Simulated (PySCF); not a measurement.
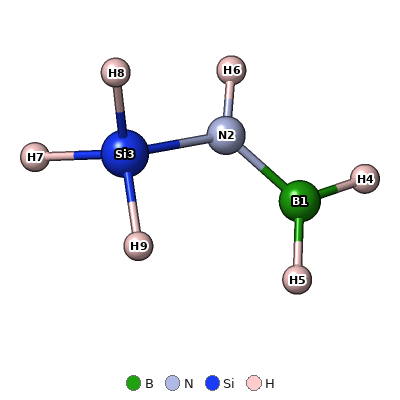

Geometry used (BSiNH₆, SMILES BN[SiH3]).

GIAO shifts, PBE0/pcSseg-1 (IEF-PCM cyclohexane) with PySCF 2.14.0, at a PBE0-D3(BJ)/def2-SVP geometry (no frequency check), against TMS for ¹H and NH₃ for ¹⁵N computed at the same level (¹⁵N: a single molecule, while the usual scales start at liquid NH₃ or nitromethane; multiply bonded nitrogen can come out tens of ppm too deshielded). fully decoupled, line heights follow the number of nuclei, widths are arbitrary (no quadrupolar broadening); values of one conformer, averaged over methyl-type rotors and exact or near symmetry. Protons on N, O or S are those of the isolated molecule, without hydrogen bonds to neighbours or exchange.

Q: Predict the ¹H spectrum.

A: 3 signals.


```csv
δ (ppm),nuclei,atoms
5.10,2,"H4, H5"
4.77,3,"H7, H8, H9"
4.56,1,H6
```

Q: Which ¹⁵N signals does it give?

A: 1 signal.


```
δ (ppm)  nuclei  atoms
  125.0       1     N2
```

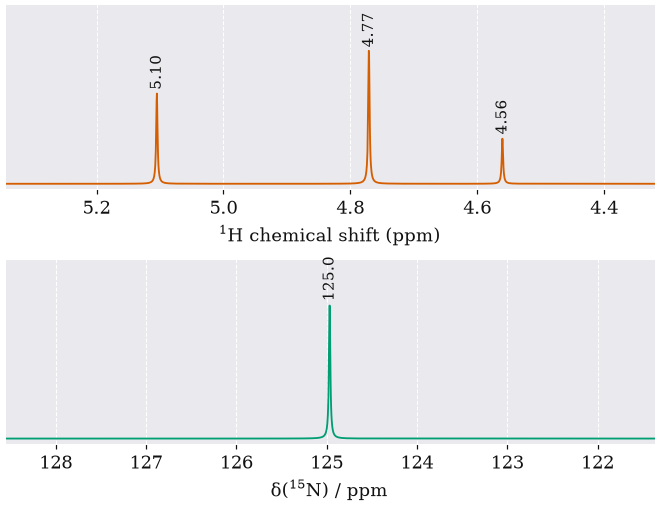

Cost: the PBE0/pcSseg-1 NMR shielding run behind this (9 atoms in its input) took 2.6 s of wall time on one thread of Arm Neoverse V2, with a peak memory of 0.43 GiB. The host was shared with other jobs, which can slow a run.
